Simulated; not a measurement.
**CClCuO: density, localisation and related maps**

```
atom   x (Å)   y (Å)    z (Å)
   C  0.0000  0.0000  -1.1447
  Cl  0.0000  0.0000   2.7521
  Cu  0.0000  0.0000   0.6670
   O  0.0000  0.0000  -2.2744
```

Geometry: PBE0-D3(BJ)/def2-SVP.

Computed with an electronic-structure code, isolated molecule in a Gaussian basis; Kohn-Sham density functional theory, functional PBE0.

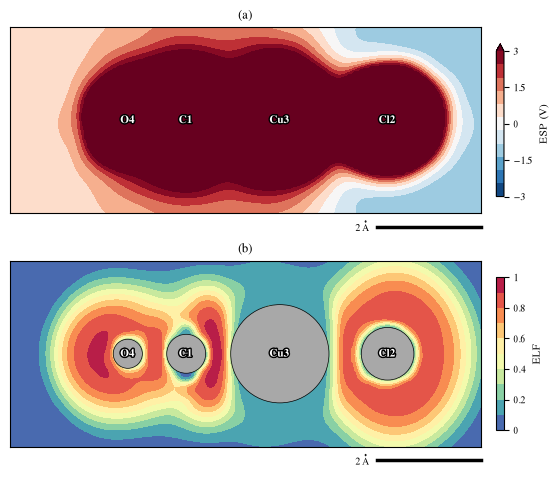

Figure 1. (a) electrostatic potential; (b) electron localisation function on a plane that holds the molecular axis. Grey discs cover the atomic cores in the ELF map.

Q: Interpret the plot.

A:
- The plane passes through C, Cl, Cu and O nuclei.
- C–O (1.13 Å): the ELF peaks at about 0.85 between the atoms: a short, multiple covalent bond.
- C–Cu (1.81 Å): the ELF peaks at about 0.95 in the valence shell of C, 0.6 Å from its nucleus, and is about 0.25 at the midpoint.
- Cu–Cl (2.09 Å): the ELF peaks at about 0.80 in the valence shell of Cl, 0.8 Å from its nucleus, and is about 0.45 at the midpoint.
- The ELF also peaks beside O4, away from the bonds: lone-pair regions.
- In this plane, outside the dense part of the molecule, the potential is most negative (−1.3 V) near Cl2.

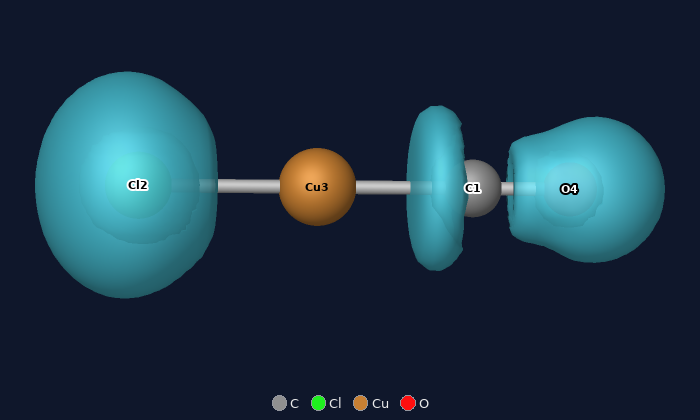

Figure 2. Isosurface of the electron localisation function at 0.75 (cyan), seen from one side. Core shells and regions of very low density are left out.

Q: Identify the bonds, lone pairs and shells in this picture.

A: At this value the surface marks out one lobe of the valence shell of C pointing towards Cu (polar bonds), one region on O in which the atom's valence shell and bonds are merged and one region wrapped around Cl (its valence shell).

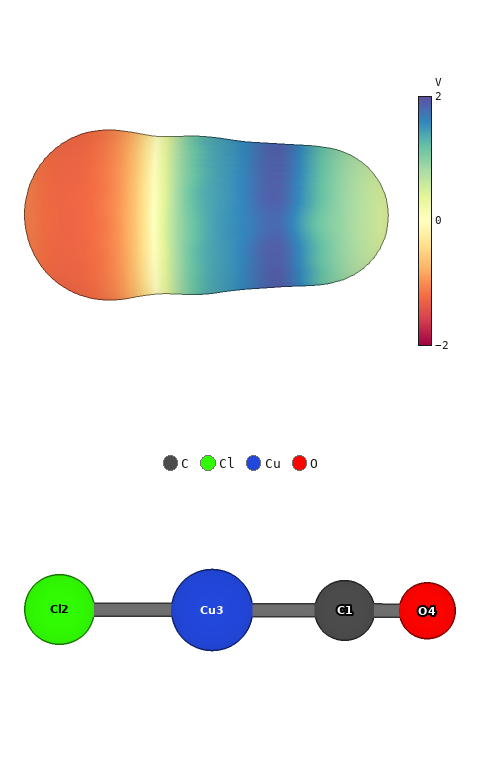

Figure 3. The molecular electrostatic potential painted on the density surface at 0.002 e/bohr³, seen across its widest extent; red is negative and blue positive. The bare structure is drawn below in the same view.

Q: Where is the surface potential most negative and most positive?

A: The most negative region (about −1.3 V) lies over Cl2, the most positive (about +1.9 V) over C1.

Q: How polar is the molecule by this calculation?

A: Its dipole moment is 4.91 D.

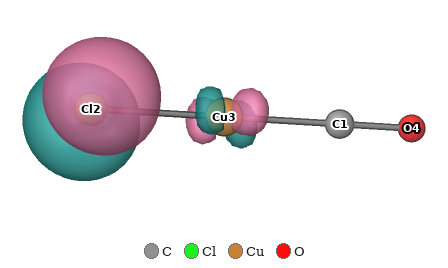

Figure 4. The HOMO at ±0.2 Å⁻³ᐟ² (teal and pink are the two phases), seen from one side.

Q: Describe this orbital and give its energy.

A: By Hirshfeld shares it lies mainly on Cl2 (about 80 %) and Cu3 (about 15 %); largely a lone pair of Cl2. It is one of a degenerate set, so its orientation is arbitrary. Its energy is −7.89 eV.

The run behind this (4 atoms in its input) took 22 s of wall time on one thread of AMD EPYC (Zen 3). Launch command: `dft run input.yaml --threads 1 --pin off --max-ram 2610MiB --events-out events.jsonl --progress --plain --runs-dir runs`. The host was shared, and the program was a development build.
